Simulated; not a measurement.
# 1T-SnSSe 5 layers: electron bands

1T-SnSSe 5 layers, with a = 3.753 Å in the plane. The bands below were computed with PBE (a plane-wave cutoff of 420 eV and 12 × 12 × 1 k-points). Zero is the top of the valence band.

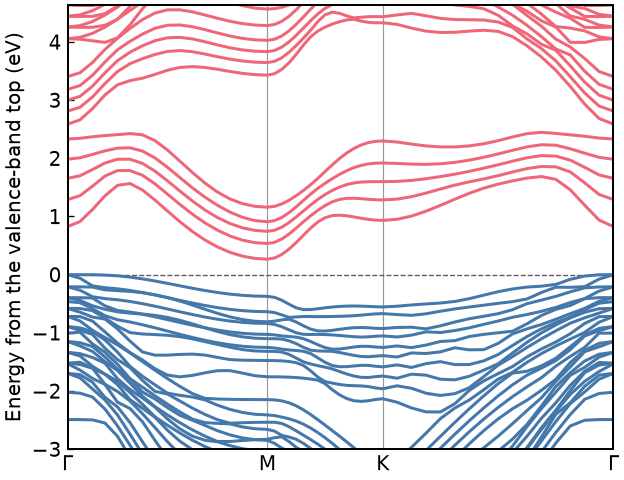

## Exercises

1. Where on the path is the highest filled state?
2. Where does the lowest empty state lie?
3. Is the gap on this path direct, and how large is it?

## Answers

1. At Γ.
2. At M.
3. Indirect, 0.27 eV; the smallest vertical gap is 0.64 eV.

Spin–orbit coupling is left out.

Run time: 16 s on 8 threads of AMD EPYC 9B45 (Zen 5), shared host (SCF, bands and DOS, PBE-D3(BJ), SnSeS, 15 atoms, k-mesh 12×12×1, cutoff 420 eV).
